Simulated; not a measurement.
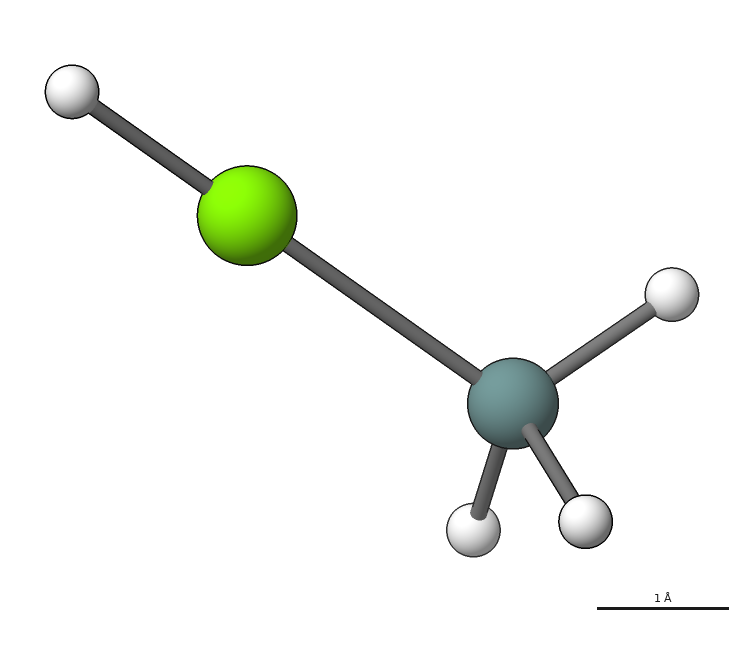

The picture comes from a calculation with the program.

A ball-and-stick model of a molecule. Every bond is drawn as one stick, whatever its order. Colours: magnesium green, germanium teal, hydrogen white.

> Give the formula.

GeH4Mg, 6 atoms: 1 germanium, 4 hydrogen and 1 magnesium.

> Give a SMILES string for it.

[MgH][GeH3]

> How many sets of symmetry-equivalent atoms are there?

4: 1 Mg, 1 Ge, 1 H, 3 H.

Run time: the PBE0-D4/def2-TZVP relaxation behind this (6 atoms in its input) took 4.5 s of wall time on 2 threads of Intel Xeon 6975P-C. The host was shared with other jobs. The program was a development build.
